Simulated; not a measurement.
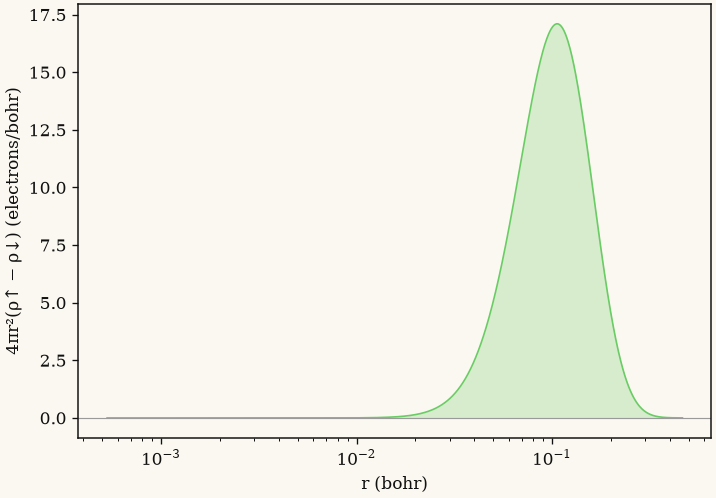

The americium ion Am⁶⁹⁺; electrons: [Ar] 3d8 (high spin). All numbers are computed, not measured: scalar-relativistic Kohn-Sham, BLYP, spin-polarised, spherical densities, point nucleus (the in-house radial solver).

The plot shows the radial spin density.

> Read the plot.

The curve integrates to 2 unpaired electrons, held by 3d (+2). Its largest value, 17.1 electrons/bohr, lies near r = 0.11 bohr. Regions of the opposite sign are negligible.

The run behind this took 0.16 s (wall time) on one thread (processor not recorded).
